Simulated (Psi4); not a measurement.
# C2H2ClSi (SMILES C#C[SiH]Cl) at UB3LYP/6-31G(d) (spherical functions)

What is the vertical doublet–quartet gap of C2H2ClSi at UB3LYP/6-31G* (spherical functions)? 

Program for the calculation: Psi4 1.11.

2 further runs of the same task are left out: 2 set aside as unsound or not needed.

## Step 1: The structure to begin with

C2H2ClSi: 6 atoms, total charge 0, spin state doublet. As SMILES, `C#C[SiH]Cl`. The coordinates come from a PBE0-D4/def2-TZVP relaxation.

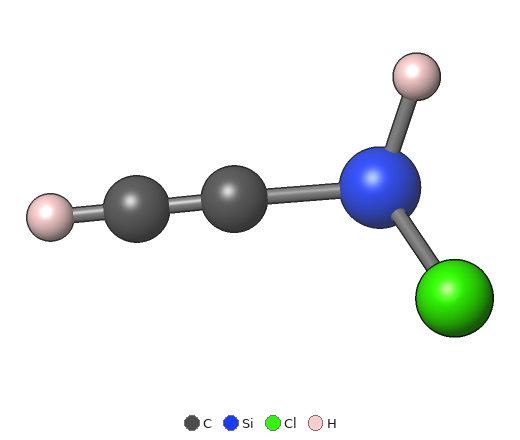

Viewed from a chosen angle; carbon dark grey, silicon blue, chlorine green, hydrogen pink.

## Step 2: The energy at UB3LYP/6-31G(d) (spherical functions)

Input file input.inp:

```
memory 1600 MB

molecule m {
  0 2
  C      1.35077623     1.21547184    -2.82022727
  C      0.64023921     0.32824543    -0.83790456
  Si    -0.10601364    -1.19506280     2.11762710
  Cl    -3.42758524    -3.16831482     1.83473509
  H      1.95170914     2.01614880    -4.56897982
  H     -0.32975721     0.68256908     4.18706617
  units bohr
  symmetry c1
}

set {
  basis 6-31G*
  reference uks
  puream true
  e_convergence 1e-09
  d_convergence 1e-08
  scf_type pk
  dft_radial_points 99
  dft_spherical_points 590
  maxiter 200
}

e_tot, wfn = energy("b3lyp", return_wfn=True)
oeprop(wfn, "WIBERG_LOWDIN_INDICES", "LOWDIN_CHARGES", "DIPOLE", title="B3LYP")
print_variables()
```

Run with:

```
psi4 input.inp input.out -n 1
```

input.out (excerpt; [...] marks lines left out):

```text
[...]
  Running in c1 symmetry.
[...]
  Nuclear repulsion =  164.545353986062878
[...]
  Multiplicity = 2
[...]
  Nalpha       = 23
  Nbeta        = 22
[...]
    Number of basis functions: 68
[...]
   @UKS iter   1:  -826.82058263848273   -2.80811e-01   8.42954e-03 ADIIS/DIIS
[...]
   @UKS iter  16:  -827.03256129262297   -5.11591e-12   7.05365e-09 DIIS
[...]
   @S^2 Observed:                7.541498835E-01
[...]
    Orbital Energies [Eh]
    ---------------------
    Alpha Occupied:
       1A   -101.524987     2A    -66.171846     3A    -10.210506
       4A    -10.188654     5A     -9.459660     6A     -7.220326
       7A     -7.214640     8A     -7.213597     9A     -5.329905
      10A     -3.690482    11A     -3.688109    12A     -3.685477
      13A     -0.837813    14A     -0.763939    15A     -0.590627
      16A     -0.533634    17A     -0.427874    18A     -0.403928
      19A     -0.357309    20A     -0.330140    21A     -0.312799
      22A     -0.302360    23A     -0.220809
    Alpha Virtual:
      24A     -0.030660    25A      0.005385    26A      0.059924
[...]
  @UKS Final Energy:  -827.03256129262297
   => Energetics <=
    Nuclear Repulsion Energy =            164.5453539860628780
    One-Electron Energy =               -1467.1894848282206567
    Two-Electron Energy =                 524.5950924124871335
    DFT Exchange-Correlation Energy =     -48.9835228629524551
    Empirical Dispersion Energy =           0.0000000000000000
    VV10 Nonlocal Energy =                  0.0000000000000000
    Total Energy =                       -827.0325612926229724
[...]
 Multipole Moments:
 ------------------------------------------------------------------------------------
     Multipole            Electronic (a.u.)      Nuclear  (a.u.)        Total (a.u.)
 ------------------------------------------------------------------------------------
 L = 1.  Multiply by 2.5417464519 to convert [e a0] to [Debye]
 Dipole X            :         -2.4610806            3.0317661            0.5706855
 Dipole Y            :         -3.1298427            3.5776988            0.4478561
 Dipole Z            :          1.2252615           -1.5156697           -0.2904082
 Magnitude           :                                                    0.7814051
[...]
```

Wall time 14 s (1 thread of AMD EPYC 9R45 (Zen 5), shared host); peak memory 0.78 GiB.

## Step 3: The quartet

Input file job.inp:

```
memory 1600 mb

molecule {
  0 4
  C      0.714800     0.643200    -1.492400
  C      0.338800     0.173700    -0.443400
  Si    -0.056100    -0.632400     1.120600
  Cl    -1.813800    -1.676600     0.970900
  H      1.032800     1.066900    -2.417800
  H     -0.174500     0.361200     2.215700
  units angstrom
  symmetry c1
}

set reference uks
set puream true
set e_convergence 1e-09
set d_convergence 1e-08
set scf_type pk
set dft_radial_points 99
set dft_spherical_points 590
set maxiter 200

E, wfn = energy("b3lyp/6-31G*", return_wfn=True)
```

Run with:

```
psi4 -i job.inp -o job.out -n 1
```

job.out (excerpt; [...] marks lines left out):

```text
[...]
  Running in c1 symmetry.
[...]
  Nuclear repulsion =  164.545353785320231
[...]
  Multiplicity = 4
[...]
  Nalpha       = 24
  Nbeta        = 21
[...]
    Number of basis functions: 68
[...]
   @UKS iter   1:  -826.23658529062197    3.03187e-01   1.24580e-02 DIIS/ADIIS
[...]
   @UKS iter  20:  -826.84701727313563   -2.61480e-12   6.47732e-09 DIIS
[...]
   @S^2 Observed:                3.758101351E+00
[...]
    Orbital Energies [Eh]
    ---------------------
    Alpha Occupied:
       1A   -101.513289     2A    -66.159360     3A    -10.233211
       4A    -10.230992     5A     -9.448445     6A     -7.209141
       7A     -7.203554     8A     -7.202477     9A     -5.316675
      10A     -3.677620    11A     -3.674800    12A     -3.672333
      13A     -0.834226    14A     -0.823765    15A     -0.605914
      16A     -0.546473    17A     -0.433873    18A     -0.412117
      19A     -0.378374    20A     -0.358250    21A     -0.335811
      22A     -0.322403    23A     -0.218923    24A     -0.124151
    Alpha Virtual:
      25A     -0.013385    26A      0.043770    27A      0.054776
[...]
  @UKS Final Energy:  -826.84701727313563
   => Energetics <=
    Nuclear Repulsion Energy =            164.5453537853202306
    One-Electron Energy =               -1466.9652250808283043
    Two-Electron Energy =                 524.5803934810766123
    DFT Exchange-Correlation Energy =     -49.0075394587041870
    Empirical Dispersion Energy =           0.0000000000000000
    VV10 Nonlocal Energy =                  0.0000000000000000
    Total Energy =                       -826.8470172731356342
[...]
 Multipole Moments:
 ------------------------------------------------------------------------------------
     Multipole            Electronic (a.u.)      Nuclear  (a.u.)        Total (a.u.)
 ------------------------------------------------------------------------------------
 L = 1.  Multiply by 2.5417464519 to convert [e a0] to [Debye]
 Dipole X            :         -2.3428651            3.0317662            0.6889011
 Dipole Y            :         -2.9417732            3.5776988            0.6359256
 Dipole Z            :          0.9145071           -1.5156697           -0.6011626
 Magnitude           :                                                    1.1137246
[...]
```

Run time: 15 s. Hardware: 1 thread of AMD EPYC 9R45 (Zen 5), shared host; peak memory 0.78 GiB.

## Step 4: Results

Level: UB3LYP/6-31G* (spherical functions).

| quantity | value |
| --- | --- |
| doublet: total energy | -827.03256 Eh |
| doublet: dipole moment | 1.99 D |
| doublet: HOMO energy (highest over α and β) | -6.01 eV |
| doublet: LUMO energy (lowest over α and β) | -3.18 eV |
| doublet: ⟨S²⟩ | 0.754 |
| quartet: total energy | -826.84702 Eh |
| quartet: dipole moment | 2.83 D |
| quartet: HOMO energy (highest over α and β) | -3.38 eV |
| quartet: ⟨S²⟩ | 3.758 |
| vertical energy of the quartet above the doublet | 5.049 eV |

At this shape the quartet lies 5.05 eV (116 kcal/mol) above the doublet.
